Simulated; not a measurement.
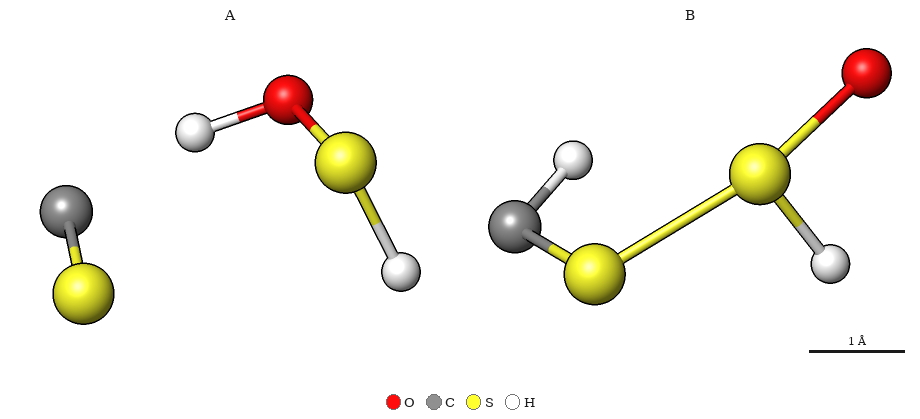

Two geometries of CH2OS2, drawn at one scale. One is the start of a relaxation, the other its converged end. A ball-and-stick model, seen from a free direction.

All numbers below come from an electronic-structure code, RKS PBE-D4/def2-SVP. (force threshold 0.03 eV/Å; at most 250 steps)

Which geometry has the lower energy?

Structure A is the relaxed one. After 19 accepted moves (21 points after the start) the energy has fallen by 98.4 kcal/mol. The largest force component goes from 6.9 to 0.0048 eV/Å. The line search rejected the trial steps at points 16, 18 of the run, counted from 0. The O atom moves most after the best rigid fit: 1.40 Å. By element the largest moves are O 1.40 Å, H 1.02 Å, S 0.60 Å, C 0.20 Å. Among the contacts that change: H–O 3.444 → 1.055 Å, S–S 2.040 → 3.087 Å, C–H 1.108 → 1.602 Å, C–S 1.788 → 1.558 Å. New bonds form: H–O (3.44 → 1.06 Å). Bonds break: C–H (1.11 → 1.60 Å), S–S (2.04 → 3.09 Å). Bond angles that change, for instance: O–S–H 83.2° → 100.9°.

Run time: the run behind this (6 atoms in its input) needed 25 s on 2 threads of Arm Neoverse V2. Launch command: `dft run in.yaml --threads 2 --pin off --events-out ev --progress --plain --max-ram 4352MiB`. The host was shared with other jobs. The program was a development build.
